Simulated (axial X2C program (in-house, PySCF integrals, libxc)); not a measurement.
## AcO: relativistic diatomic calculation

AcO, single determinant with Ω = 1/2. Computed at this level: HF, two-component X2C with atomic mean-field Coulomb and Gaunt terms, Ac dyall-cv3z, O dyall-av3z (cores contracted) (axial X2C program (in-house, PySCF integrals, libxc)).

Results in brief:

| quantity | value |
| --- | --- |
| outcome | converged |
| bond length rₑ | 1.937 Å |
| ωₑ | 811.5 cm⁻¹ |
| energy at the minimum | −25800.26945 hartree |
| depth below the fragments | 4.04 eV |
| hardware | 2 threads of Arm Neoverse V2, 24 GiB of memory available, shared host |
| wall time | 24 s (CPU time 48 s) |

Remarks:

Hartree–Fock lacks correlation, so it usually binds too weakly. To bear in mind: some points did not converge.

Input file:
```
{"zs": [89, 8], "q": 0, "bas": ["dyall-cv3z", "dyall-av3z"], "levels": ["PBE0", "HF", "B3LYP", "BP86", "PBE"], "cc": true, "r0": 2.1, "thr": -2.0, "nmax": 140}
```

The line is the task of a batch: nuclear charges, charge, bases, the levels to run, a first guess of the distance and further settings. This report covers HF with spin-orbit coupling. The log is that of the reference distance 1.944 Å.

Launched within a batch (the task file carries these settings):
```bash
python <driver script> task.json out
```

Log:
```
two-component X2C + atomic mean field  HF
basis functions 256  fitting functions 1224  grid points 5078
iter        total energy     max residual
   1     -25800.227704855     8.17e-01
   2     -25800.267068839     9.75e-03
   3     -25800.267937147     7.22e-03
   4     -25800.269075266     3.22e-03
   5     -25800.269302990     6.13e-04
   6     -25800.269359616     4.73e-04
   7     -25800.269396002     2.47e-04
   8     -25800.269408209     1.19e-04
   9     -25800.269412264     4.44e-05
  10     -25800.269412812     2.32e-05
  11     -25800.269412930     1.26e-05
  12     -25800.269412977     6.13e-06
  13     -25800.269412989     3.37e-06
  14     -25800.269412991     1.67e-06
converged
one-electron -35435.73113313  Coulomb 9927.21180019  exact exchange -458.45878909  xc functional 0.00000000  nuclear repulsion 193.81387560  atomic mean-field constant -27.10516657
correlated 17  virtual 335  natural virtual 140  E(MP2) -0.492172394  MP2 remainder -0.013748134
iter   CCSD correlation   residual
   1     -0.451308570   2.11e-01
   2     -0.466954502   1.29e-01
   3     -0.471211894   2.87e-02
   4     -0.471871129   1.33e-02
   5     -0.471850368   4.56e-03
   6     -0.471886649   2.11e-03
   7     -0.471879747   7.91e-04
   8     -0.471869239   3.36e-04
   9     -0.471882649   1.57e-04
  10     -0.471878133   7.07e-05
  11     -0.471879502   3.40e-05
  12     -0.471879565   1.52e-05
  13     -0.471879317   7.07e-06
  14     -0.471879291   3.65e-06
  15     -0.471879316   1.84e-06
  16     -0.471879304   8.09e-07
(T) -0.023237839482910607  T1 0.0312  D1 0.0726  max T2 0.036
```

The points of the curve:

```csv
R (Å),E (hartree),"dipole (D; origin at the first atom, positive when the second is positive)",highest filled (eV),lowest empty (eV)
1.691,−25800.213466,−2.36,−4.86,0.08
1.769,−25800.246052,−3.33,−5.01,−0.01
1.827,−25800.260291,−4.04,−5.13,−0.07
1.886,−25800.267614,−4.73,−5.25,−0.14
1.944,−25800.269413,−5.41,−5.37,−0.20
2.012,−25800.266013,−6.17,−5.51,−0.28
2.080,−25800.258040,−6.91,−5.65,−0.36
2.168,−25800.242921,−7.82,−5.82,−0.46
2.275,−25800.219570,−8.85,−6.01,−0.58
2.430,−25800.179633,−10.19,−6.25,−0.78
2.644,–,–,−6.57,−0.98
2.916,–,–,−5.89,−1.15
```

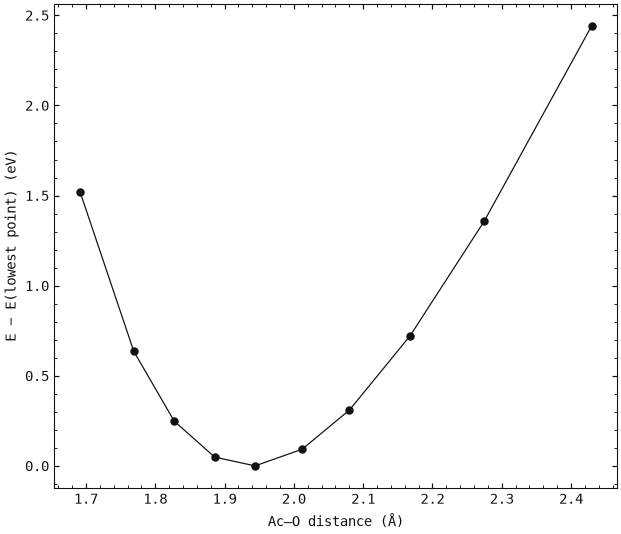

**Figure 1.** Energy at 10 bond lengths, for one set of occupations held fixed; the line joins the points. A polynomial of degree 6 through 9 points gives rₑ = 1.937 Å, ωₑ = 811.5 cm⁻¹, ωₑxₑ = 1.8 cm⁻¹ and Bₑ = 0.3008 cm⁻¹. The minimum lies 4.04 eV below Ac + O, each computed as one determinant at the same level. 2 further points did not converge.

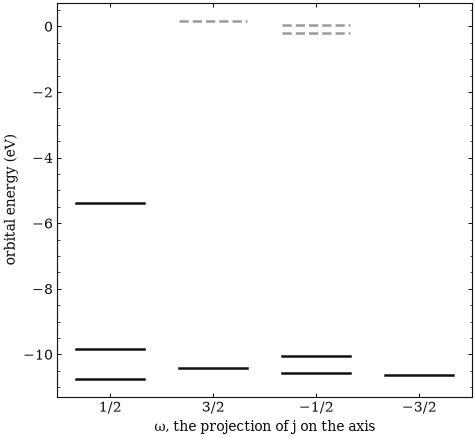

**Figure 2.** Orbital energies near the frontier at 1.94 Å, filled (solid) and empty (dashed). The highest filled spinor (1/2; 72 % Ac s, 14 % Ac p) lies at −5.37 eV, the lowest empty one (−1/2; 80 % Ac s, 13 % Ac p) at −0.20 eV.
